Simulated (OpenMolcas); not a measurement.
**doublet GeH5 at 5 levels**

Aim: a comparison of 5 runs (U-revPBE/def2-TZVPP, UB3LYP/def2-TZVPP, UBLYP/def2-TZVPP, UPBE/def2-TZVPP, ROMP2/def2-TZVPP) of doublet GeH5. 

The results are computed with OpenMolcas 26.06.

### Step 1. The molecule

GeH5 has 6 atoms, charge 0, and is taken as a doublet. As SMILES of the parent species, `[H][Ge-]([H])([H])([H])[H]`. Geometry: a GFN2-xTB relaxation, a rough one for these elements and not checked as a minimum. That shape belongs to the parent species and isn't relaxed for this state.

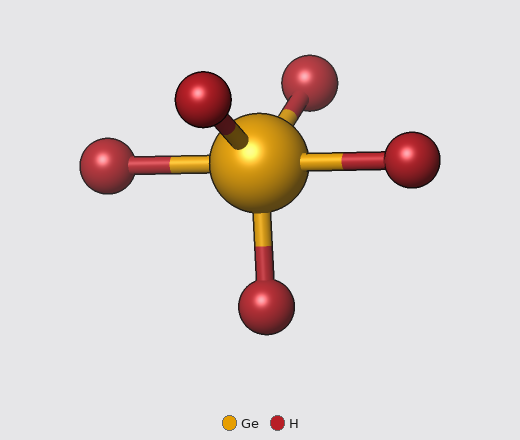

Viewed from a chosen angle; germanium amber, hydrogen red.

### Step 2. The energy at U-revPBE/def2-TZVPP (run 1)

mol.input

```
* GeH5 Kohn-Sham DFT
&GATEWAY
BasLib = $CurrDir
Coord
6
angstrom
Ge       0.000170      -0.001050       0.006590
H       -0.023480      -0.005740       1.768690
H        0.022000       0.009450      -1.774870
H        1.514900       0.010990       0.015670
H       -0.767040       1.304120       0.000050
H       -0.746540      -1.317780      -0.016130
Basis = def2-TZVPP
Group = NoSym
&SEWARD
GridInput
Grid=UltraFine
End of Grid
&SCF
UHF
Spin = 2
KSDFT = revPBE
Thresholds = 1e-10 1e-07 1e-07 1e-05
PrOrbitals = 1
```

The basis set def2-TZVPP is read from a file made from the Basis Set Exchange's data (not shown).

The run is started by

```
$ export MOLCAS_MEM=1860
$ pymolcas mol.input > mol.log
```

The log of the run:

```text
--- Start Module: gateway ---
[...]
--- Stop Module: gateway /rc=_RC_ALL_IS_WELL_ ---
--- Start Module: seward ---
[...]
      Basis functions          118
--- Stop Module: seward /rc=_RC_ALL_IS_WELL_ ---
[...]
--- Start Module: scf ---
[...]
       Convergence after  13 Iterations
[...]
::    Total KS-DFT energy                           -2079.7182048028
[...]
      Total spin, S                                     0.5046305833
[...]
      Total electronic charge=   37.000000
      Total            charge=   -0.000000
[...]
      Dipole Moment (debye):
      Origin of the operator (angstrom)=    0.0002   -0.0010    0.0061
                   X=  3.4028E-05               Y= -1.6416E-03               Z= -7.8642E-03           Total=  8.0337E-03
      Quadrupole Moment (debye*angstrom):
[...]
--- Stop Module: scf /rc=_RC_ALL_IS_WELL_ ---
[...]
```

Run time: 75 s. Hardware: 1 thread of Intel Xeon Platinum 8259CL at 2.50GHz (Skylake/Cascade Lake), shared host; peak memory 0.74 GiB.

### Step 3. The energy at UB3LYP/def2-TZVPP (run 2)

job.input

```
>>> EXPORT MOLCAS_PRINT=2

&GATEWAY
  BASLIB=$CurrDir
  COORD
  6
  angstrom
  Ge       0.000170      -0.001050       0.006590
  H       -0.023480      -0.005740       1.768690
  H        0.022000       0.009450      -1.774870
  H        1.514900       0.010990       0.015670
  H       -0.767040       1.304120       0.000050
  H       -0.746540      -1.317780      -0.016130
  BASIS=def2-TZVPP
  GROUP=NoSym

&SEWARD
  GRIDINPUT
  Grid=UltraFine
  End of Grid

&SCF
  UHF
  SPIN=2
  KSDFT=B3LYP
  THRESHOLDS=1e-10 1e-07 1e-07 1e-05
  PRORBITALS=1 1
```

The basis set def2-TZVPP is read from a file made from the Basis Set Exchange's data (not shown).

The run is started by

```
$ export MOLCAS_MEM=1860
$ pymolcas job.input > job.log
```

The log of the run:

```text
--- Start Module: gateway ---
[...]
--- Stop Module: gateway /rc=_RC_ALL_IS_WELL_ ---
--- Start Module: seward ---
[...]
      Basis functions          118
--- Stop Module: seward /rc=_RC_ALL_IS_WELL_ ---
[...]
--- Start Module: scf ---
[...]
       Convergence after  14 Iterations
[...]
::    Total KS-DFT energy                           -2079.9297902775
[...]
      Total spin, S                                     0.5078288711
[...]
      Total electronic charge=   37.000000
      Total            charge=   -0.000000
[...]
      Dipole Moment (debye):
      Origin of the operator (angstrom)=    0.0002   -0.0010    0.0061
                   X=  1.7530E-04               Y= -1.5348E-03               Z= -1.8786E-02           Total=  1.8849E-02
      Quadrupole Moment (debye*angstrom):
[...]
--- Stop Module: scf /rc=_RC_ALL_IS_WELL_ ---
[...]
```

Run time: 76 s. Hardware: 1 thread of Intel Xeon Platinum 8259CL at 2.50GHz (Skylake/Cascade Lake), shared host; peak memory 0.74 GiB.

Runs 3 to 4 aren't shown in full; the table further down has their settings and results.

### Step 4. A single-point energy at ROMP2/def2-TZVPP (run 5)

test.input

```
&GATEWAY
 BASLIB = $CurrDir
 BASISSET
 Ge.def2-TZVPP....
 Ge1 0.000170 -0.001050 0.006590 angstrom
 End of Basis
 BASISSET
 H.def2-TZVPP....
 H2 -0.023480 -0.005740 1.768690 angstrom
 H3 0.022000 0.009450 -1.774870 angstrom
 H4 1.514900 0.010990 0.015670 angstrom
 H5 -0.767040 1.304120 0.000050 angstrom
 H6 -0.746540 -1.317780 -0.016130 angstrom
 End of Basis

&SEWARD

&SCF
 UHF
 SPIN = 2
 THRESHOLDS = 1e-10 1e-07 1e-07 1e-05
 PRORBITALS = 1

&RASSCF
 FILEORB = $Project.UnaOrb
 SPIN = 2
 NACTEL = 1 0 0
 INACTIVE = 18
 RAS2 = 1
 OUTORBITALS = Canonical
 ORBLISTING = Nothing

&CASPT2
 IPEA = 0.0
 FROZEN = 9
```

The basis set def2-TZVPP is read from a file made from the Basis Set Exchange's data (not shown).

The run is started by

```
$ export MOLCAS_MEM=1860
$ pymolcas test.input > test.log
```

The log of the run:

```text
--- Start Module: gateway ---
[...]
--- Stop Module: gateway /rc=_RC_ALL_IS_WELL_ ---
[...]
      Basis functions          118
[...]
       Convergence after  16 Iterations
[...]
::    Total SCF energy                              -2078.1285814017
[...]
      Total spin, S                                     0.5393103005
[...]
--- Start Module: rasscf ---
[...]
      Number of active orbitals                  1
[...]
      Spin quantum number                      0.5
[...]
      Active orbitals                            1
[...]
      Number of CSFs                             1
[...]
      Number of root(s) required                 1
[...]
      Convergence after 17 iterations
[...]
      printout of CI-coefficients larger than  0.05 for root  1
      energy=   -2078.114756
      conf/sym  1     Coeff  Weight
             1  u   1.00000 1.00000
      Natural orbitals and occupation numbers for root  1
      sym 1:   1.000000
      ************************************************************************************************************************
      *                                                    Final results                                                     *
[...]
::    RASSCF root number  1 Total energy:  -2078.11475556
[...]
      Total electronic charge=   37.000000
      Total            charge=   -0.000000
[...]
      Dipole Moment (debye):
      Origin of the operator (angstrom)=    0.0002   -0.0010    0.0061
                   X=  2.1550E-02               Y=  5.0674E-03               Z= -1.6751E+00           Total=  1.6753E+00
      Quadrupole Moment (debye*angstrom):
[...]
--- Stop Module: rasscf /rc=_RC_ALL_IS_WELL_ ---
[...]
--- Start Module: caspt2 ---
[...]
 ###    WARNING: User changed nr of frozen orbitals.                         ###
 ###############################################################################
[...]
      E2 (Variational):          -0.3121335043
      Total energy:           -2078.4268890627
[...]
      Reference weight:           0.90058
[...]
::    CASPT2 Root  1     Total energy:  -2078.42688906
[...]
--- Stop Module: caspt2 /rc=_RC_ALL_IS_WELL_ ---
[...]
```

Run time: 60 s. Hardware: 1 thread of Intel Xeon Platinum 8259CL at 2.50GHz (Skylake/Cascade Lake), shared host; peak memory 0.74 GiB.

### Step 5. Overview of the runs

```tsv
run	level	integration grid	frozen core orbitals	energy (Eh)	dipole moment (D)	HOMO energy (eV)	LUMO energy (eV)	wall time
1	U-revPBE/def2-TZVPP	UltraFine	–	-2079.718205	0.01	-5.90	-4.45	75 s
2	UB3LYP/def2-TZVPP	UltraFine	–	-2079.929790	0.02	-7.04	-4.00	76 s
3	UBLYP/def2-TZVPP	UltraFine	–	-2079.919249	0.01	-5.87	-4.42	75 s
4	UPBE/def2-TZVPP	UltraFine	–	-2079.547458	0.01	-5.90	-4.43	75 s
5	ROMP2/def2-TZVPP	–	9	-2078.426889	–	–	–	60 s
```

### Step 6. Outcome

```
           quantity           value
run 5: total energy  -2078.42689 Eh
```

In words: Totals of different functionals can't be ranked against each other. All runs together took 6 min, the longest 76 s.
